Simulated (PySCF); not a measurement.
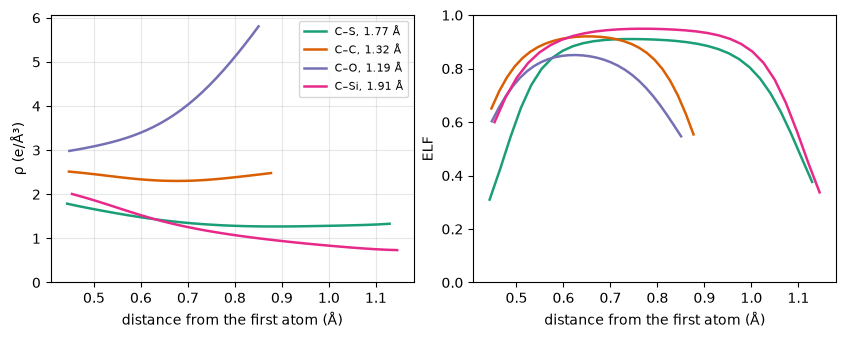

Figure 1: C₃H₆O₂SSi₂ (SMILES O=C1O/C(=C\S[SiH3])[SiH2]1). Electron density and ELF along straight lines between neighbouring atoms. The curves leave out the atomic cores.

Geometry: GFN2-xTB.

The calculation used PySCF 2.14.0, PBE/pcSseg-1, SCF density, gas phase, non-relativistic.

```xyz
14

O    -2.2655    1.4600    2.5887
C    -1.8766    1.1001    1.5194
O    -0.5673    1.0715    1.1390
C    -0.6480    0.5721   -0.1639
C     0.4068    0.3631   -0.9355
S     2.0699    0.7589   -0.4718
Si    2.7711   -1.2432   -0.1382
Si   -2.5500    0.4138   -0.1749
H     0.2810   -0.0334   -1.9299
H     4.1823   -1.0482    0.1354
H     2.0239   -1.8121    0.9768
H     2.5176   -2.0061   -1.3573
H    -3.0699   -0.9479   -0.1677
H    -3.2753    1.3514   -1.0201
```

> What can be read from the curves?

C–S (1.77 Å): ρ is about 1.3 e/Å³ halfway; the ELF peaks at about 0.90 between the atoms (a covalent bond).
C–C (1.32 Å): the density is about 2.3 e/Å³ at the midpoint; the ELF peaks at about 0.90 between the atoms: a short, multiple covalent bond.
C–O (1.19 Å): ρ is about 3.4 e/Å³ halfway; the ELF peaks at about 0.85 between the atoms; a multiple bond.
C–Si (1.91 Å): the density is about 0.88 e/Å³ at the midpoint; the ELF peaks at about 0.95 between the atoms, as expected for a shared electron pair.

Cost: the PBE/pcSseg-1 NMR shielding run behind this (14 atoms in its input) needed 46 s of wall time on one thread of Arm Neoverse V1, with a peak memory of 0.7 GiB. The host was shared with other jobs, which can slow a run.
